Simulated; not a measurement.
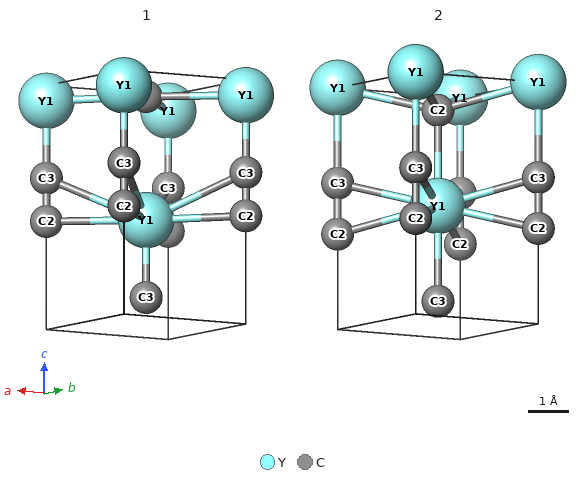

Two geometries of a crystal of YC₂ (a generated structure, set up in I4mm) (coarse preliminary run), drawn at one scale. One is the start of a relaxation, the other its converged end. The picture is a ball-and-stick view of the conventional cell (2 times the calculation's cell), seen from a free direction. Lengths and directions refer to the drawn axes.

All numbers below come from an electronic-structure code, DFT PBE, scalar-relativistic, plane waves, PAW. Settings: plane-wave cutoff 420 eV; k-point mesh 6 × 6 × 6; occupations gaussian; smearing width 0.1 eV; no spin polarisation; cell and atoms relaxed; force threshold 0.04 eV/Å; at most 70 steps.

**Which one is relaxed?**

Structure 2 is the relaxed one. The largest move relative to the cell is that of Y1, 0.39 Å along +c. By element the largest moves are Y 0.39 Å, C 0.30 Å. Cell: a = b 3.662 → 3.685 Å (+0.7 %), c 6.241 → 6.179 Å (−1.0 %). Volume +0.3 %. Some distances before and after: Y1–C2 3.158 → 2.439 Å, Y1–C3 1.978 → 2.439 Å, C2–C3 1.105 → 1.301 Å, Y1–C3 (another image) 2.830 → 2.686 Å. New bonds form, among them: Y1–C2 (3.16 → 2.44 Å). Among the angles between lasting bonds that change: Y1–C2–Y1 178.4° → 152.0°, Y1–C3–Y1 132.4° → 152.0°, Y1–C2–C3 90.8° → 76.0°. The space group (tolerance 0.01 Å) goes from I4mm (No. 107) to I4/mmm (No. 139). The energy falls by 1130 meV per atom in 5 accepted moves (6 points after the start). The largest force component goes from 22 to 0.0029 eV/Å. The pressure goes from 46.49 to −0.04 GPa. At 1 point the geometry stayed and the basis and grid were re-selected for the new cell (energy shift of 0.1 meV per atom at most each time).

The PBE cell relaxation behind this (3 atoms in its input) took 31 s of wall time on one thread of Intel Xeon at 2.5 GHz (Skylake/Cascade Lake), with a peak memory of 0.35 GiB. Command: `dft run input.yaml --threads 1 --pin off --max-ram 2560MiB --backend cpu --events-out ev --progress --plain --runs-dir out`. The host was shared with other jobs. The program was a development build.
